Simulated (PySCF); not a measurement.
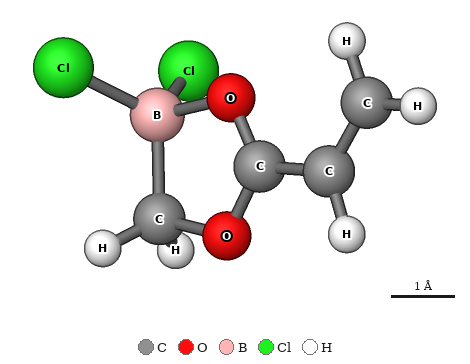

The input geometry (ball-and-stick view, seen at a tilt).

## Run report: C₄H₅BCl₂O₂, excited-state calculation

The run: excited-state calculation of C₄H₅BCl₂O₂. Method and program: TDDFT B3LYP/def2-SVPD, vertical, gas phase, core orbitals frozen in the response (PySCF 2.14.0).

The geometry comes from this level: GFN2-xTB. It belongs to a series of runs on one base structure; here: H on C replaced by vinyl.

Input
```
{"job": {"kind": "uv", "xc": "B3LYP", "basis": "def2-SVPD", "nstates": 8, "ntriplets": 3}, "charge": 0, "multiplicity": 1}
C     -2.551377    -0.961742     0.257428
C     -1.723039    -0.168904    -0.415405
C     -0.357525     0.062868     0.034342
O      0.104564    -0.447102     1.083328
O      0.399485     0.822569    -0.682842
C      1.713524     0.935519    -0.090290
B      1.592918     0.002168     1.266818
Cl     2.605980    -1.502865     1.240692
Cl     1.677066     0.925013     2.827303
H     -3.560297    -1.136871    -0.073372
H     -2.229215    -1.455921     1.159582
H     -1.999091     0.342979    -1.324838
H      1.894898     1.996556     0.088902
H      2.431430     0.585262    -0.833765
```

The first line tells a small driver script what to run in PySCF; the rest is the geometry in Å.

Machine: 1 CPU thread, shared host.

Launch command:
```bash
OMP_NUM_THREADS=1 python <driver script> task.json out
```

Log
```
coarse grid: 13952 points
cycle   1  E = -1250.4676899800  dE =  1.427e+00  |g| = 7.890e-01  |ddm| = 7.497e+00
cycle   2  E = -1250.2764259940  dE =  1.913e-01  |g| = 1.302e+00  |ddm| = 3.290e+00
cycle   3  E = -1250.5889944739  dE = -3.126e-01  |g| = 1.916e-01  |ddm| = 2.158e+00
cycle   4  E = -1250.5953996985  dE = -6.405e-03  |g| = 8.457e-02  |ddm| = 3.600e-01
cycle   5  E = -1250.5966424150  dE = -1.243e-03  |g| = 2.832e-02  |ddm| = 1.311e-01
cycle   6  E = -1250.5968028703  dE = -1.605e-04  |g| = 5.779e-03  |ddm| = 5.020e-02
cycle   7  E = -1250.5968103296  dE = -7.459e-06  |g| = 1.562e-03  |ddm| = 1.144e-02
final grid: 128808 points
cycle   8  E = -1250.7594403324  dE = -4.682e-05  |g| = 6.327e-03  |ddm| = 1.601e-01
cycle   9  E = -1250.7594344537  dE =  5.879e-06  |g| = 8.324e-03  |ddm| = 2.650e-02
cycle  10  E = -1250.7594493123  dE = -1.486e-05  |g| = 1.360e-03  |ddm| = 1.396e-02
cycle  11  E = -1250.7594496680  dE = -3.557e-07  |g| = 2.248e-04  |ddm| = 2.250e-03
cycle  12  E = -1250.7594496757  dE = -7.729e-09  |g| = 1.427e-04  |ddm| = 5.553e-04
cycle  13  E = -1250.7594496794  dE = -3.671e-09  |g| = 4.598e-05  |ddm| = 2.100e-04
cycle  14  E = -1250.7594496797  dE = -3.761e-10  |g| = 1.120e-05  |ddm| = 7.871e-05
```

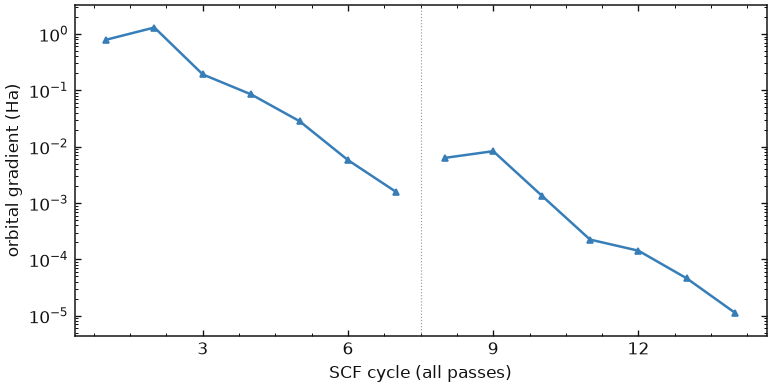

Convergence of the self-consistent field: orbital gradient against the SCF cycle. The dotted line marks the change from a coarse to the final integration grid. The first 7 cycles use a coarse grid, the final grid takes over at cycle 8, and the field converges after 14 cycles in all.

```
converged SCF energy = -1250.7594496797

Static polarisability (au): isotropic 97.722, principal 83.062 91.339 118.767

Singlet excitations
state   eV       nm        f      main configurations
  1   3.7055    334.6   0.00085   H->L 1.00
  2   3.8017    326.1   0.00001   H-1->L 0.99
  3   4.1349    299.8   0.03593   H-2->L 0.99
  4   4.5233    274.1   0.00342   H-3->L 0.99
  5   5.5077    225.1   0.02092   H-4->L 0.89, H-5->L 0.10
  6   6.0831    203.8   0.01854   H-6->L 0.94
  7   6.0963    203.4   0.44858   H-5->L 0.83, H-4->L 0.09
  8   6.6861    185.4   0.00006   H-8->L 0.94

Triplet excitations (Tamm-Dancoff, eV): 3.6334 3.7313 3.7637
```

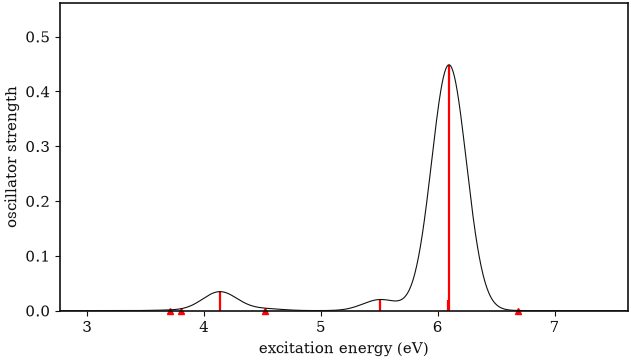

Computed excitations as sticks (degenerate states added up, dark ones marked on the axis), with a Gaussian envelope of 0.35 eV full width at half maximum, scaled to the tallest. Of the 8 states the lowest lies at 3.71 eV (f = 0.001); the strongest line is at 6.10 eV, or 203 nm (f = 0.449).

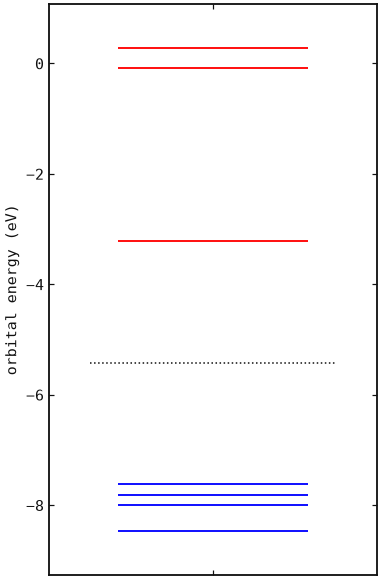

Orbital energies near the frontier; the dotted line parts filled from empty levels, and levels within 0.02 eV of each other stand side by side. Highest filled −7.62 eV, lowest empty −3.22 eV, 4.40 eV apart.

Summary

- outcome: converged
- total energy: −1250.759450 hartree
- HOMO: −7.62 eV
- LUMO: −3.22 eV
- dipole moment: 6.83 D
- mean polarisability: 97.72 a.u.
- lowest singlet excitation: 3.71 eV
- wall time: 1.8 min
- peak memory: 1 GiB

Hardware used: one thread of Intel Xeon at 2.7 GHz. The machine was shared with other jobs.
